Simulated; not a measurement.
## BSi₃H₉S: one change and its effect

System: BSi₃H₉S, SMILES BS[SiH2][SiH2][SiH3].
Method of the first run: RKS PBE0-D4/def2-TZVPP.

The geometry comes from this level: PBE0-D4/def2-TZVP. Text and figures count atoms from 1; the logs count them from 0 in places.

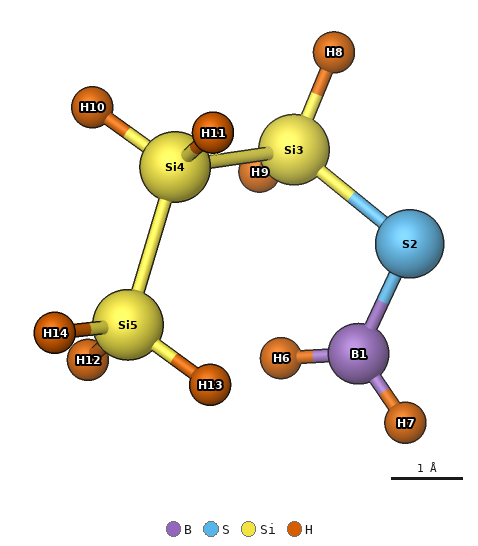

**Figure 1.** The structure (ball-and-stick view, seen at a tilt; atoms are numbered from 1 in the order of the input).

### The input, the first run
```yaml
crystal:
  periodic: [false, false, false]
  atoms:
    - {symbol: B, position_ang: [-0.433950, 2.115122, 1.003857]}
    - {symbol: S, position_ang: [-1.066634, 0.858127, 2.082482]}
    - {symbol: Si, position_ang: [-1.692879, -0.610820, 0.621400]}
    - {symbol: Si, position_ang: [0.201017, -1.643530, -0.277962]}
    - {symbol: Si, position_ang: [1.709869, -0.077381, -1.139744]}
    - {symbol: H, position_ang: [-0.480352, 1.996801, -0.184340]}
    - {symbol: H, position_ang: [0.023684, 3.088874, 1.517085]}
    - {symbol: H, position_ang: [-2.546424, -1.585794, 1.351015]}
    - {symbol: H, position_ang: [-2.507977, 0.061307, -0.422723]}
    - {symbol: H, position_ang: [-0.210403, -2.593264, -1.351214]}
    - {symbol: H, position_ang: [0.860424, -2.420318, 0.809069]}
    - {symbol: H, position_ang: [1.081923, 0.688629, -2.248037]}
    - {symbol: H, position_ang: [2.132252, 0.869579, -0.073279]}
    - {symbol: H, position_ang: [2.916449, -0.776431, -1.658807]}
basis:
  gaussian: {orbitals: def2-TZVPP}
hamiltonian: {xc: pbe0, dispersion: d4}
output: {orbitals: {seedname: orbitals}}
```

Hardware: 4 threads of Oxide Virtual Turin-like, 27 GiB of memory available, shared host.

### Output (the first run)
```
Functional definition: PBE0
  parameter a = 0.25
  parameter kappa = 0.804
  parameter beta = 0.06672455060314922
  exchange = (1 - a)*pbe_x(kappa = kappa, mu = beta*pi^2/3) + a*exact_x
  correlation = pbe_c(beta = beta)
1888 factors; their error is unknown
mean field evaluation 1: about -35276.6199 eV, gradient 2.4e1 eV
mean field evaluation 2: about -35276.6623 eV, gradient 2.4e1 eV
mean field evaluation 4: about -35278.3662 eV, gradient 1.3e0 eV
mean field evaluation 8: about -35278.4239 eV, gradient 3.1e-1 eV
mean field evaluation 16: about -35278.4240 eV, gradient 6.5e-5 eV
mean field -35278.42400737 eV, -1296.4581696961 hartree, gradient 6.5e-5 eV, S^2 0.000000; 0 other end points of the search recorded, 0 dependent functions left out
reference -35278.42404997 eV, -1296.4581712618 hartree; 36, 36 occupied and 289, 289 virtual orbitals, 1888 factors
Total energy: -35278.79535896 eV, -1296.4718166152 hartree
```

The second run used a changed input.

### The two runs side by side

| quantity | the first run | the second run |
| --- | --- | --- |
| outcome | converged | converged |
| total energy (hartree) | −1296.471817 | −1296.001119 |
| HOMO (eV) | −7.78 | −7.81 |
| LUMO (eV) | −1.61 | −1.50 |
| basis functions | 325 | 131 |
| wall time (shared host) | 6 s | 1.7 s |

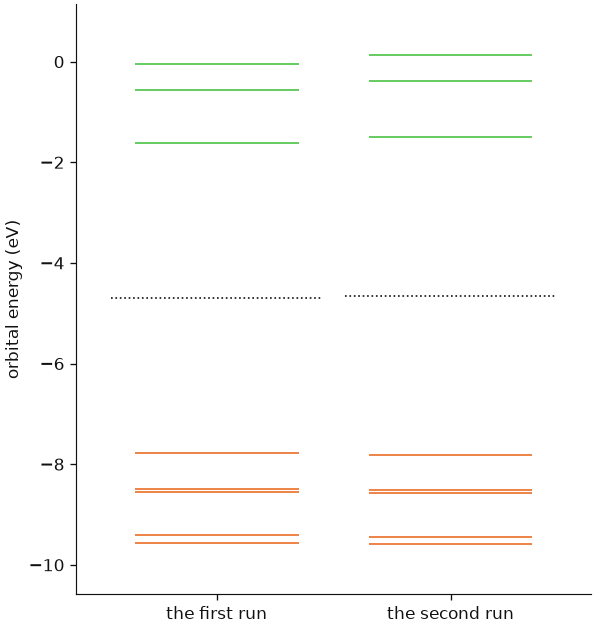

**Figure 2.** The five highest filled and three lowest empty orbital energies of the two runs; the dotted lines part filled from empty levels. The HOMO–LUMO gap is 6.17 eV in the first run and 6.31 eV in the second run.

What was changed in the input?

The change (lines with − go, lines with + come):
```diff
-  gaussian: {orbitals: def2-TZVPP}
+  gaussian: {orbitals: def2-SVP}
```

The total energy of the second run is 295.4 kcal/mol higher, which measures the change of settings and not a stability. The LUMO goes from −1.61 to −1.50 eV. The basis functions go from 325 to 131.

### Output (the second run)
```
Functional definition: PBE0
  parameter a = 0.25
  parameter kappa = 0.804
  parameter beta = 0.06672455060314922
  exchange = (1 - a)*pbe_x(kappa = kappa, mu = beta*pi^2/3) + a*exact_x
  correlation = pbe_c(beta = beta)
1268 factors; integrals over basis functions are off by at most 1.3e-3 eV
mean field evaluation 1: about -35264.3244 eV, gradient 1.8e1 eV
mean field evaluation 2: about -35264.3891 eV, gradient 1.8e1 eV
mean field evaluation 4: about -35265.5374 eV, gradient 7.0e-1 eV
mean field evaluation 8: about -35265.6156 eV, gradient 9.7e-2 eV
mean field evaluation 16: about -35265.6157 eV, gradient 5.5e-5 eV
mean field -35265.61567064 eV, -1295.9874720031 hartree, gradient 5.5e-5 eV, S^2 0.000000; 0 other end points of the search recorded, 0 dependent functions left out
reference -35265.61570357 eV, -1295.9874732134 hartree; 36, 36 occupied and 95, 95 virtual orbitals, 1268 factors
Total energy: -35265.98701256 eV, -1296.0011185669 hartree
```
